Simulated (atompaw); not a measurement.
**Pseudopotential generation for Es**

- system: einsteinium (Es, Z = 99), core [Rn], reference valence 5f11 6d0 7s1.5 7p0 (an ion of charge +0.5), valence charge 13.
- method: PAW (atompaw) potential, PBEsol, scalar-relativistic, made with atompaw 4.2.0.5

Input file:
```
Es 99
GGA-PBESOL scalarrelativistic loggrid 2001 logderivrange -3 5 201
7 7 6 5 0 0
7 0 1.5
7 1 0
6 2 0
5 3 11
0 0 0
c
c
c
c
c
c
v
c
c
c
c
c
v
c
c
c
v
c
v
3
3.00 2.70 2.40 1.65
y
1.85
n
y
0.3
n
y
0.6
n
y
3.35
n
custom polynom vanderbiltortho besselshape
4 0 troulliermartins
3.00
3.00
3.00
3.00
3.00
3.00
0.95
0.95
```

The lines that ask for output files, and the closing END, are left off the end of the input.

Run as:
```bash
atompaw < Es.input > Es.log
```

The program's output:
```
 Completed calculations for Es (AE)

 Exchange-correlation type: GGA, Perdew-Burke-Ernzerhof modified (PBEsol)

 Radial integration grid is logarithmic
 r0 =   7.0419532E-05 h =   6.9715337E-03   n =      2001 rmax =   8.0000000E+01

 Scalar relativistic calculation

 AEatom converged in  35 iterations
   nz     =  99.00
   delta  =       4.055787773919E-15

 All Electron Orbital energies:
  n  l      occupancy      energy
  1  0      2.0000000E+00 -1.0240959E+04
  2  0      2.0000000E+00 -1.9708267E+03
  3  0      2.0000000E+00 -5.0908187E+02
  4  0      2.0000000E+00 -1.3517412E+02
  5  0      2.0000000E+00 -3.1081592E+01
  6  0      2.0000000E+00 -4.5198842E+00
  7  0      1.5000000E+00 -4.8973956E-01
  2  1      6.0000000E+00 -1.5876548E+03
  3  1      6.0000000E+00 -4.0464814E+02
  4  1      6.0000000E+00 -1.0121617E+02
  5  1      6.0000000E+00 -2.0229602E+01
  6  1      6.0000000E+00 -2.0453268E+00
  7  1      0.0000000E+00 -2.0845335E-01
  3  2      1.0000000E+01 -3.2494610E+02
  4  2      1.0000000E+01 -7.0868600E+01
  5  2      1.0000000E+01 -9.8953803E+00
  6  2      0.0000000E+00 -2.4596540E-01
  4  3      1.4000000E+01 -3.9971448E+01
  5  3      1.1000000E+01 -5.7172150E-01

 Total energy
   Total                    :   -67646.06371339508041

 ---
 Completed calculations for Es (SC)

 Exchange-correlation type: GGA, Perdew-Burke-Ernzerhof modified (PBEsol)

 Radial integration grid is logarithmic
 r0 =   7.0419532E-05 h =   6.9715337E-03   n =      2001 rmax =   8.0000000E+01

 Scalar relativistic calculation

 SCatom converged in   3 iterations
   nz     =  99.00
   delta  =       8.158268405556E-17

 Valence Electron Orbital energies:
  n  l      occupancy      energy
   7  0      1.5000000E+00 -4.8973956E-01
   7  1      0.0000000E+00 -2.0845335E-01
   6  2      0.0000000E+00 -2.4596540E-01
   5  3      1.1000000E+01 -5.7172150E-01

 Total energy
   Total                    :   -67646.06371339687030
   Valence                  :    -1145.05765331717157

 PAW parameters:
       lmax =            3
         rc =    3.0203821445748957
        irc =         1531
   rc_shape =    2.7015780652529964
    rc_vloc =    2.4164232616058912
    rc_core =    1.6583320605530756
   Vloc: Norm-conserving Troullier-Martins with l= 4;e=   0.0000E+00
   Projector type: polynomial pseudization + Vanderbilt ortho.
   Bessel compensation charge shape zeroed at   2.7016E+00

 Number of basis functions     8
 No.   n  nodes  l      Energy         Cp coeff         Occ
  1    7    6    0   -0.4897396E+00  0.1471243E+02  0.1500000E+01
  2  999    7    0    0.1850000E+01  0.9832927E-02  0.0000000E+00
  3    7    5    1   -0.2084534E+00  0.2892735E+03  0.0000000E+00
  4  999    6    1    0.3000000E+00  0.2680892E+02  0.0000000E+00
  5    6    3    2   -0.2459654E+00  0.5724708E+02  0.0000000E+00
  6  999    4    2    0.6000000E+00  0.2303763E-01  0.0000000E+00
  7    5    1    3   -0.5717215E+00  0.6201114E+01  0.1100000E+02
  8  999    2    3    0.3350000E+01  0.2075791E+00  0.0000000E+00

 Eigenvalues of overlap operator (in the basis of projectors):
    1        9.68792949E-04
    2        2.71380158E-03
    3        7.73995966E-02
    4        2.94100410E+01
    5        7.05833647E+01
    6        7.65138388E+01
    7        3.89051273E+02
    8        1.39008522E+03

 Orbital leakage outside PAW augmentation regions
   orb  is_core?  %out_of_sphere
   1 0    T           0.00
   2 0    T           0.00
   3 0    T           0.00
   4 0    T           0.00
   5 0    T           0.00
   6 0    T           0.12
   7 0    F          67.44
   2 1    T           0.00
   3 1    T           0.00
   4 1    T          -0.00
   5 1    T           0.00
   6 1    T           2.19
   7 1    F          93.09
   3 2    T           0.00
   4 2    T           0.00
   5 2    T           0.00
   6 2    F          49.93
   4 3    T           0.00
   5 3    F           1.33

 Summary of PAW energies
   Total valence energy     :  -1145.05765408928664
   Smooth energy            :     90.17011293897716
   One center               :  -1235.22776702826377
   Smooth kinetic           :    168.15426365329330
   Vloc energy              :    -47.89003214310885
   Smooth exch-corr         :    -32.84304087523586
   One-center xc            :  -1032.44839036232770
```

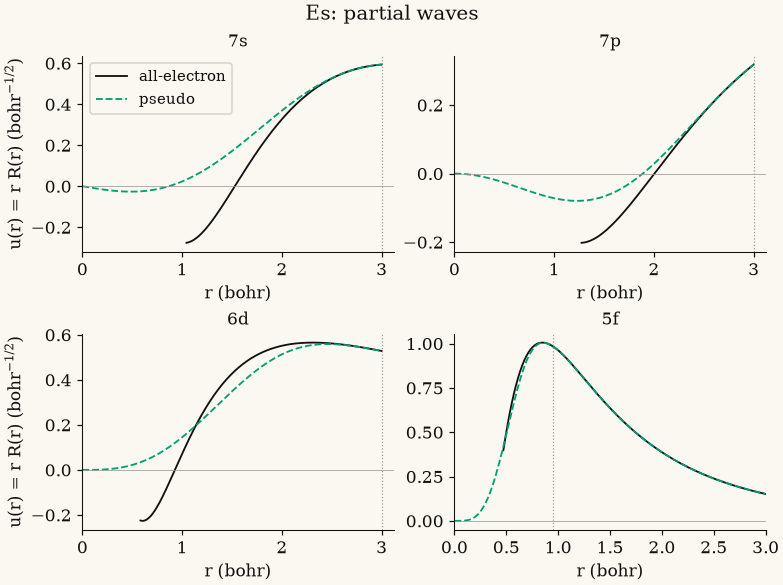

Figure 1. Pseudo-waves (dashed) against the all-electron radial functions (solid). Dotted lines mark the matching radii. The innermost oscillations of some all-electron curves aren't drawn. Pseudo-waves: 7s has a node at about 0.9 bohr; 7p has a node at about 1.9 bohr; 6d has no node; 5f has no node. The node in 7s and 7p is a flaw: the lowest valence state of a channel should be nodeless.

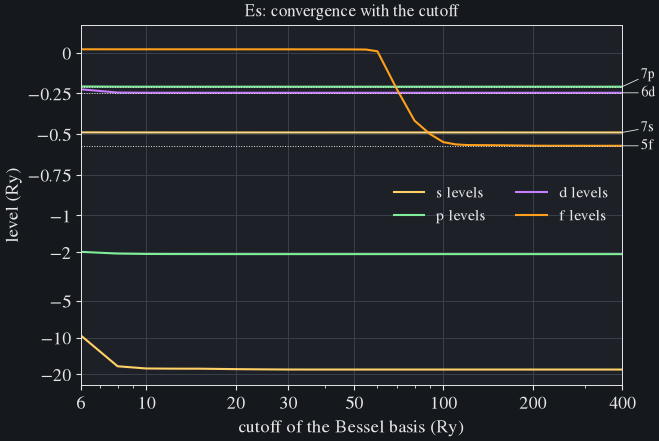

Figure 2. The pseudo-atom Hamiltonian at the reference potential is diagonalised in spherical Bessel functions (20 bohr box) up to the cutoff. Curves: the lowest levels of each channel that holds a bound state. Dotted lines: the all-electron valence levels.

- Ghost states: below the valence levels: s at -249.0 eV, p at -28.2 eV. A ghost is a state of the pseudo-atom that lies below a valence level of its channel, or is bound in a channel without one, and matches no all-electron valence level; bound levels above the valence ones can be real empty states. The p ghost lies close to the 6p core level of the all-electron atom (-2.05 Ry), so the potential binds a state that should have stayed in the core. In Ry: s -18.30, p -2.07.
- All-electron valence levels: 7s: -0.49 Ry; 7p: -0.21 Ry; 6d: -0.25 Ry; 5f: -0.57 Ry.
- Onset of the ghost: the lowest s curve lies clearly below the lowest valence level of its channel already at the lowest cutoff, 6 Ry, and ends at -18.30 Ry.

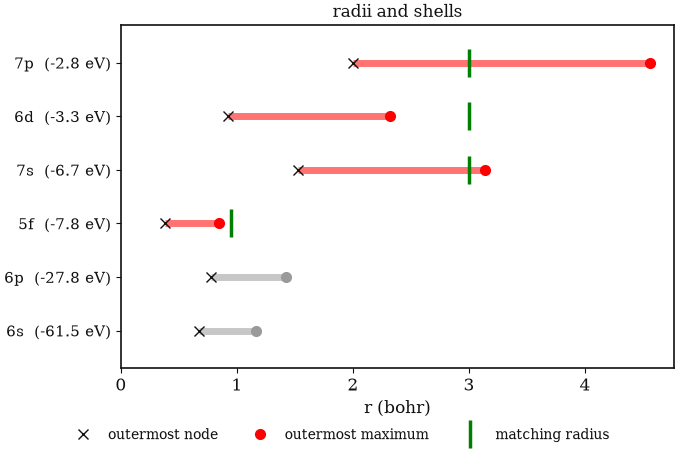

Figure 3. Outer shells of the all-electron reference atom: each bar runs from the outermost node (or the nucleus) to the outermost maximum of u(r); the tick is the radius chosen for the pseudo-wave. Shells without a tick have no pseudo-wave of their own. Levels, nodes and maxima are from ld1.x, scalar-relativistic.

- Radii against the shells: 5f: 0.95 bohr, outside the maximum; 7s: 3.00 bohr, between node and maximum; 6d: 3.00 bohr, outside the maximum; 7p: 3.00 bohr, between node and maximum.

Results in brief:

- outcome: generated, with a ghost state
- cutoffs needed: 200 Ry and 300 Ry (the cutoffs, on a coarse ladder, from which the occupation-weighted sum of valence levels, in a spherical-Bessel basis at the reference potential, stays within 10 and 1 mRy of its value at 400 Ry); ghost states and empty shells don't enter this sum
- ghost test: ghost states below the valence levels: s at -249.0 eV, p at -28.2 eV (spherical-Bessel basis up to 400 Ry, 20 bohr box)
- lowest eigenvalue of the overlap operator S in a Bessel basis (separate test): 0.039 (s channel)
- overlap eigenvalues printed by atompaw (projector basis): 0.000969, 0.00271, 0.0774, 29.4, 70.6, 76.5, 389, 1.39e+03
- share of each valence orbital outside the PAW sphere: 7s 67 %, 7p 93 %, 6d 50 %, 5f 1 %
- range over which the phases arctan(r u′/u) at the test radius agree within 0.05 rad (a looser test near the poles than one of phase shifts): s: up to about 4.0 Ry; d: up to about 2.8 Ry; f: over the whole range computed; p: not judged, the stored energies step over a narrow level
- valence energy, all-electron and PAW: −1145.0577 and −1145.0577 Ry
- hardware: 1 CPU thread, shared host
- wall time: 14 s

Remarks:

The potential has a bound ghost state, so it can't be used as it stands. The overlap operator is close to singular, which makes the set fragile in plane-wave runs.
